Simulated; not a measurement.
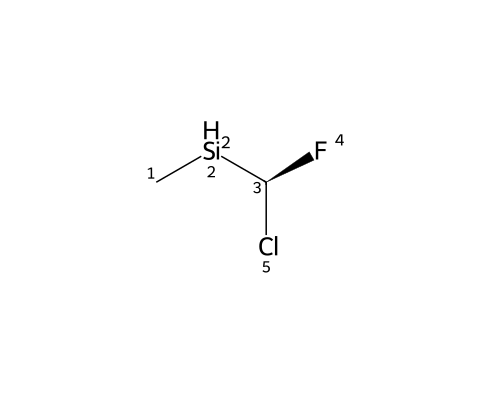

Skeletal drawing with numbered atoms; wedges and dashes mark any stereocentres. The configuration is that of a computed structure (PBE0-D4/def2-TZVP).

Give the R/S and E/Z labels.

C3: R.

The PBE0-D4/def2-TZVP relaxation behind this (11 atoms in its input) took 21 s (wall time) on 4 threads of Arm Neoverse V2. The host was shared with other jobs. The program was a development build.
